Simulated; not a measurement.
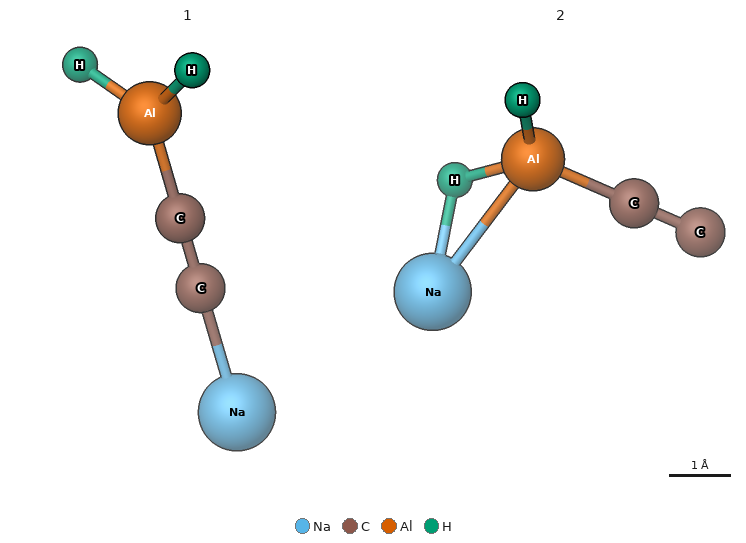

Two geometries of C2H2AlNa, drawn at one scale. One is the start of a relaxation, the other its converged end. Style: ball-and-stick. Shown at a tilt.

All numbers below come from an electronic-structure code, RKS PBE-D4/def2-SVP. Set-up: force threshold 0.03 eV/Å; at most 250 steps.

**Which geometry has the lower energy?**

Structure 1 is the relaxed one. Over 26 accepted moves (27 points after the start) the energy falls by 2.087 eV. The largest force component goes from 4.2 to 0.019 eV/Å. The line search rejected the trial step at point 25 of the run, counted from 0. The largest move after the best rigid fit is that of the Na atom, 3.60 Å. By element the largest moves are Na 3.60 Å, C 2.30 Å, H 1.93 Å, Al 0.80 Å. Near-neighbour distances that change, for instance: H–Na 1.890 → 6.365 Å, Al–Na 2.870 → 5.387 Å, C–Na 4.545 → 2.237 Å, C–C 1.235 → 1.257 Å. New bonds form, among them: C–Na (4.55 → 2.24 Å). Bonds break, among them: Al–Na (2.87 → 5.39 Å), H–Na (1.89 → 6.36 Å). The run took 37 s on 2 threads of Arm Neoverse V1, on a shared host.
